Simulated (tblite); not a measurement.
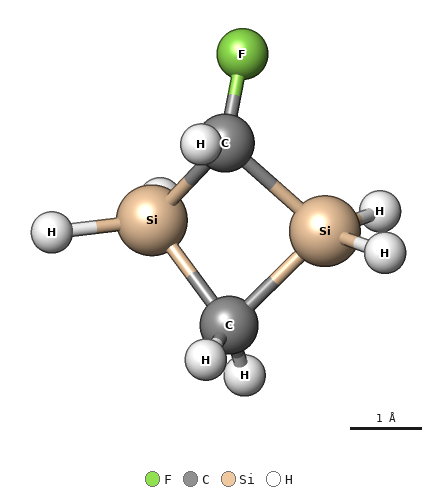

Figure 1. The starting structure (ball-and-stick view, seen at a tilt). Bond lengths as drawn: C–F 1.36 Å, C–H 1.08 to 1.09 Å, C–Si 1.90 to 1.91 Å and H–Si 1.48 to 1.49 Å.

C2H7FSi2: geometry relaxation

The run: geometry relaxation of C2H7FSi2, SMILES FC1[SiH2]C[SiH2]1. Method and program: GFN2-xTB geometry optimisation, gas phase (tblite 0.8.0).

## The input
```
{"job": {"xc": "GFN2-xTB", "basis": "xTB", "kind": "relax"}, "charge": 0, "multiplicity": 1}
F      0.285000    -2.330100     0.785200
C      0.197000    -1.325800    -0.129400
Si    -1.284200    -0.163000     0.100800
C     -0.154600     1.284000    -0.424700
Si     1.253100     0.209000     0.302300
H      0.325400    -1.665100    -1.155200
H     -1.771400    -0.021500     1.495100
H     -2.388100    -0.388400    -0.867300
H     -0.326000     2.218000     0.100900
H     -0.095800     1.423400    -1.491600
H      2.506400     0.317400    -0.493100
H      1.454200     0.441400     1.751000
```

The first line tells a small driver script what to run in tblite; the rest is the geometry in Å.

Launched with:
```bash
OMP_NUM_THREADS=1 python <driver script> task.json out
```

## Output
```
step      E/eV     max force
  0    -434.85337    1.921
  1    -434.97503    1.017
  2    -435.05038    0.680
  3    -435.07848    0.608
  4    -435.11805    0.306
  5    -435.12634    0.218
  6    -435.13293    0.197
  7    -435.13663    0.183
  8    -435.14062    0.172
  9    -435.14386    0.167
 10    -435.14730    0.168
 11    -435.15065    0.193
 12    -435.15361    0.169
 13    -435.15566    0.117
 14    -435.15709    0.090
 15    -435.15811    0.078
 16    -435.15890    0.097
 17    -435.15968    0.082
 18    -435.16059    0.105
 19    -435.16175    0.119
 20    -435.16327    0.114
 21    -435.16542    0.138
 22    -435.16862    0.169
 23    -435.17311    0.188
 24    -435.17820    0.172
 25    -435.18217    0.175
 26    -435.18465    0.170
 27    -435.18682    0.159
 28    -435.18913    0.134
 29    -435.19106    0.104
 30    -435.19227    0.099
 31    -435.19312    0.113
 32    -435.19399    0.115
 33    -435.19490    0.102
 34    -435.19578    0.104
 35    -435.19663    0.070
 36    -435.19745    0.078
 37    -435.19828    0.109
 38    -435.19954    0.108
 39    -435.20095    0.077
 40    -435.20205    0.059
 41    -435.20255    0.045
 42    -435.20278    0.043
 43    -435.20297    0.068
 44    -435.20323    0.043
 45    -435.20354    0.040
 46    -435.20364    0.032
 47    -435.20364    0.032
 48    -435.20368    0.017
 49    -435.20371    0.016
 50    -435.20373    0.012
 51    -435.20374    0.009
 52    -435.20376    0.011
 53    -435.20377    0.013
 54    -435.20379    0.010
 55    -435.20379    0.007
 56    -435.20380    0.008
 57    -435.20381    0.007
 58    -435.20382    0.008
 59    -435.20383    0.009
 60    -435.20384    0.008
 61    -435.20384    0.005
 62    -435.20385    0.005
 63    -435.20385    0.004
```

## Trajectory as extended XYZ (Å, eV, eV/Å), 12 frames, from step=0 to step=63
```
12
Properties=species:S:1:pos:R:3:forces:R:3 step=0 energy=-434.85337
F     0.2850   -2.3301    0.7852    0.1230  -1.1430   0.1430
C     0.1970   -1.3258   -0.1294    0.0340   1.0070   0.2570
Si   -1.2842   -0.1630    0.1008   -1.8100   0.3990  -0.5040
C    -0.1546    1.2840   -0.4247    0.0540  -0.3720   0.9490
Si    1.2531    0.2090    0.3023    1.4750   0.7390  -0.4520
H     0.3254   -1.6651   -1.1552    0.0670  -0.4760   0.1810
H    -1.7714   -0.0215    1.4951    0.1910  -0.1550  -0.4190
H    -2.3881   -0.3884   -0.8673    0.1280  -0.0330   0.3230
H    -0.3260    2.2180    0.1009   -0.0070   0.0810  -0.3510
H    -0.0958    1.4234   -1.4916   -0.0060   0.1980  -0.0590
H     2.5064    0.3174   -0.4931   -0.1960  -0.0690   0.3460
H     1.4542    0.4414    1.7510   -0.0530  -0.1760  -0.4140
12
Properties=species:S:1:pos:R:3:forces:R:3 step=5 energy=-435.12634
F     0.2925   -2.3863    0.7519   -0.0230   0.0670   0.1190
C     0.1931   -1.2749   -0.0818   -0.0330  -0.0820   0.0390
Si   -1.3687   -0.1354    0.0659    0.0380  -0.1850  -0.1080
C    -0.1542    1.2673   -0.3760   -0.0200   0.1080  -0.0140
Si    1.3257    0.2538    0.2728    0.0270  -0.1610  -0.1200
H     0.3266   -1.6923   -1.0863   -0.0110   0.1420  -0.0090
H    -1.7694   -0.0395    1.4647   -0.1430  -0.0370  -0.0090
H    -2.4429   -0.4053   -0.8808   -0.1200  -0.0160   0.0150
H    -0.3279    2.2356    0.0703   -0.0300   0.1420   0.1190
H    -0.0981    1.4340   -1.4468    0.0150  -0.0140  -0.0880
H     2.5615    0.3177   -0.4932    0.1450   0.0240   0.0180
H     1.4630    0.4246    1.7133    0.1550   0.0120   0.0370
12
Properties=species:S:1:pos:R:3:forces:R:3 step=11 energy=-435.15065
F     0.2847   -2.3765    0.7856   -0.0110   0.1380  -0.1340
C     0.1902   -1.2771   -0.0680   -0.0090   0.0480  -0.0220
Si   -1.3807   -0.1469    0.0456    0.0980   0.0240  -0.0230
C    -0.1566    1.2744   -0.3702    0.0150  -0.0260  -0.0360
Si    1.3426    0.2472    0.2537   -0.0790   0.0040  -0.0210
H     0.3249   -1.6704   -1.0834    0.0020  -0.0970   0.1240
H    -1.8218   -0.0626    1.4320   -0.1020  -0.0150   0.0470
H    -2.4847   -0.4163   -0.8732    0.0130  -0.0080  -0.0180
H    -0.3318    2.2453    0.0880    0.0160  -0.1080  -0.0110
H    -0.0975    1.4414   -1.4457   -0.0140   0.0380   0.0600
H     2.6053    0.3205   -0.4801   -0.0240  -0.0110  -0.0150
H     1.5266    0.4203    1.6897    0.0950   0.0140   0.0500
12
Properties=species:S:1:pos:R:3:forces:R:3 step=17 energy=-435.15968
F     0.2790   -2.3523    0.7906    0.0000  -0.0400   0.0720
C     0.1880   -1.2653   -0.0707    0.0190  -0.0570   0.0210
Si   -1.3851   -0.1465    0.0410    0.0140   0.0560  -0.0060
C    -0.1554    1.2720   -0.3720   -0.0090   0.0060   0.0340
Si    1.3477    0.2494    0.2515   -0.0250   0.0400  -0.0050
H     0.3268   -1.6892   -1.0701    0.0010  -0.0020  -0.0250
H    -1.8723   -0.0775    1.4178   -0.0070   0.0010  -0.0150
H    -2.4894   -0.4219   -0.8756    0.0230  -0.0030  -0.0600
H    -0.3313    2.2321    0.1033    0.0020  -0.0060  -0.0010
H    -0.1001    1.4586   -1.4442   -0.0060   0.0130   0.0650
H     2.6104    0.3173   -0.4821   -0.0210  -0.0100  -0.0580
H     1.5830    0.4225    1.6845    0.0080   0.0020  -0.0220
12
Properties=species:S:1:pos:R:3:forces:R:3 step=22 energy=-435.16862
F     0.2741   -2.3452    0.8368   -0.0090   0.0960  -0.0410
C     0.1900   -1.2776   -0.0565   -0.0440   0.1170   0.0420
Si   -1.3905   -0.1406    0.0321   -0.0030  -0.1680  -0.0130
C    -0.1594    1.2826   -0.3457    0.0150  -0.0230   0.0310
Si    1.3516    0.2555    0.2462    0.0440  -0.1370  -0.0250
H     0.3314   -1.7284   -1.0487   -0.0140   0.0620   0.1300
H    -1.9391   -0.0896    1.3921    0.0540   0.0050  -0.1110
H    -2.4580   -0.4257   -0.9357    0.0980   0.0380   0.0340
H    -0.3337    2.2357    0.1406   -0.0150   0.0200   0.0810
H    -0.1071    1.4946   -1.4111    0.0050  -0.0080  -0.0290
H     2.5863    0.3054   -0.5464   -0.0920   0.0080   0.0120
H     1.6557    0.4325    1.6702   -0.0390  -0.0110  -0.1110
12
Properties=species:S:1:pos:R:3:forces:R:3 step=28 energy=-435.18913
F     0.2514   -2.2766    0.9791   -0.0120   0.0340   0.0320
C     0.1833   -1.2784    0.0083    0.0210  -0.0380   0.0320
Si   -1.3974   -0.1579   -0.0044    0.0590   0.0880  -0.0690
C    -0.1682    1.2988   -0.2633    0.0120   0.0060  -0.0450
Si    1.3670    0.2428    0.2143   -0.0530   0.0670  -0.0850
H     0.3374   -1.8064   -0.9395   -0.0100   0.0220   0.0200
H    -2.1129   -0.1302    1.2634    0.0120  -0.0150   0.0820
H    -2.3222   -0.4235   -1.1044   -0.0340  -0.0140  -0.0500
H    -0.3434    2.2158    0.2969    0.0080  -0.1330   0.0180
H    -0.1261    1.5946   -1.3117   -0.0110   0.0160   0.0420
H     2.4774    0.2708   -0.7368    0.0420  -0.0020  -0.0270
H     1.8550    0.4497    1.5720   -0.0350  -0.0300   0.0500
12
Properties=species:S:1:pos:R:3:forces:R:3 step=34 energy=-435.19578
F     0.2446   -2.2522    1.0168    0.0040   0.0270   0.0130
C     0.1833   -1.2747    0.0256   -0.0070  -0.0350  -0.0270
Si   -1.3971   -0.1560   -0.0209   -0.0460  -0.0070   0.0430
C    -0.1660    1.2966   -0.2668   -0.0320   0.0180  -0.0070
Si    1.3712    0.2455    0.1934    0.0360  -0.0040   0.0550
H     0.3353   -1.8154   -0.9133    0.0080  -0.0590  -0.0030
H    -2.1108   -0.1380    1.2582    0.0480  -0.0010  -0.0920
H    -2.3025   -0.4226   -1.1432    0.0110   0.0030   0.0520
H    -0.3444    2.1798    0.3391    0.0090   0.0120  -0.0060
H    -0.1341    1.6312   -1.3013   -0.0100   0.0570   0.0110
H     2.4699    0.2669   -0.7756    0.0010   0.0000   0.0340
H     1.8517    0.4383    1.5621   -0.0230  -0.0110  -0.0720
12
Properties=species:S:1:pos:R:3:forces:R:3 step=40 energy=-435.20205
F     0.2251   -2.1636    1.1407   -0.0040   0.0240  -0.0090
C     0.1805   -1.2841    0.0586    0.0200   0.0140  -0.0370
Si   -1.3939   -0.1610   -0.0650    0.0030  -0.0170  -0.0370
C    -0.1736    1.3112   -0.2336    0.0240   0.0370   0.0390
Si    1.3761    0.2402    0.1480    0.0070  -0.0090  -0.0380
H     0.3400   -1.9133   -0.8223    0.0010  -0.0290   0.0210
H    -2.1917   -0.1729    1.1555   -0.0020   0.0110   0.0280
H    -2.2230   -0.4245   -1.2415   -0.0160  -0.0080  -0.0090
H    -0.3447    2.1273    0.4624   -0.0060   0.0150   0.0470
H    -0.1635    1.7669   -1.2209    0.0080  -0.0460  -0.0210
H     2.4166    0.2452   -0.8838   -0.0140   0.0000   0.0180
H     1.9534    0.4278    1.4758   -0.0210   0.0070  -0.0020
12
Properties=species:S:1:pos:R:3:forces:R:3 step=45 energy=-435.20354
F     0.2242   -2.1514    1.1448   -0.0030   0.0280  -0.0040
C     0.1829   -1.2855    0.0502   -0.0140  -0.0120  -0.0020
Si   -1.3922   -0.1613   -0.0708    0.0050   0.0070   0.0020
C    -0.1727    1.3159   -0.2289   -0.0140   0.0000   0.0020
Si    1.3752    0.2396    0.1418   -0.0090   0.0050   0.0010
H     0.3417   -1.9310   -0.8185    0.0040   0.0020  -0.0020
H    -2.1828   -0.1701    1.1570    0.0100  -0.0010  -0.0120
H    -2.2249   -0.4260   -1.2453   -0.0050   0.0010   0.0050
H    -0.3446    2.1281    0.4736    0.0050  -0.0140  -0.0160
H    -0.1641    1.7692   -1.2185    0.0060  -0.0210   0.0340
H     2.4169    0.2450   -0.8851    0.0160   0.0040  -0.0130
H     1.9415    0.4269    1.4737   -0.0020   0.0000   0.0050
12
Properties=species:S:1:pos:R:3:forces:R:3 step=51 energy=-435.20374
F     0.2240   -2.1486    1.1427   -0.0040   0.0060   0.0060
C     0.1821   -1.2854    0.0469    0.0080   0.0020  -0.0020
Si   -1.3922   -0.1611   -0.0709   -0.0050  -0.0030  -0.0020
C    -0.1732    1.3145   -0.2289    0.0050   0.0010   0.0020
Si    1.3750    0.2397    0.1417    0.0080  -0.0020   0.0000
H     0.3423   -1.9309   -0.8213    0.0000  -0.0040  -0.0030
H    -2.1781   -0.1695    1.1588    0.0000  -0.0030   0.0040
H    -2.2299   -0.4260   -1.2412   -0.0060   0.0020  -0.0040
H    -0.3442    2.1287    0.4702   -0.0020   0.0030   0.0070
H    -0.1628    1.7649   -1.2184    0.0020  -0.0040  -0.0060
H     2.4216    0.2467   -0.8819   -0.0030   0.0040   0.0010
H     1.9367    0.4263    1.4762   -0.0030  -0.0030  -0.0030
12
Properties=species:S:1:pos:R:3:forces:R:3 step=57 energy=-435.20381
F     0.2226   -2.1448    1.1444    0.0010  -0.0020   0.0020
C     0.1827   -1.2851    0.0457   -0.0040   0.0030  -0.0010
Si   -1.3925   -0.1613   -0.0717   -0.0020   0.0000  -0.0010
C    -0.1726    1.3143   -0.2280   -0.0030  -0.0050  -0.0010
Si    1.3758    0.2395    0.1413    0.0010   0.0010   0.0000
H     0.3429   -1.9326   -0.8211    0.0010  -0.0060   0.0030
H    -2.1772   -0.1711    1.1593    0.0040  -0.0030  -0.0050
H    -2.2321   -0.4247   -1.2419    0.0030   0.0040   0.0050
H    -0.3445    2.1285    0.4710    0.0010   0.0030  -0.0020
H    -0.1616    1.7627   -1.2185    0.0000   0.0060  -0.0010
H     2.4218    0.2491   -0.8829   -0.0020   0.0030   0.0020
H     1.9360    0.4248    1.4764    0.0010  -0.0030  -0.0010
12
Properties=species:S:1:pos:R:3:forces:R:3 step=63 energy=-435.20385
F     0.2216   -2.1421    1.1463    0.0000   0.0010   0.0020
C     0.1827   -1.2855    0.0448    0.0000  -0.0030   0.0020
Si   -1.3923   -0.1613   -0.0728    0.0030   0.0000   0.0000
C    -0.1728    1.3146   -0.2284    0.0010   0.0020  -0.0010
Si    1.3755    0.2395    0.1410   -0.0030   0.0000  -0.0010
H     0.3438   -1.9367   -0.8190   -0.0010   0.0030  -0.0010
H    -2.1752   -0.1743    1.1589    0.0000  -0.0010   0.0020
H    -2.2338   -0.4220   -1.2416    0.0000   0.0000  -0.0030
H    -0.3446    2.1292    0.4702    0.0000  -0.0010  -0.0010
H    -0.1610    1.7637   -1.2188   -0.0010   0.0000   0.0010
H     2.4212    0.2526   -0.8830    0.0020   0.0000  -0.0020
H     1.9360    0.4214    1.4763    0.0000  -0.0010   0.0000
```

## Key numbers

```json
{"quantity": "outcome", "value": "converged"}
{"quantity": "total energy", "value": "−435.2038 eV"}
{"quantity": "hardware", "value": "1 CPU thread, shared host"}
{"quantity": "peak memory", "value": "0.2 GiB"}
```

Time and hardware: the GFN2-xTB geometry optimisation behind this (12 atoms in its input) took 0.26 s of wall time on one thread of Arm Neoverse V2. The machine was shared, so the time is rough.
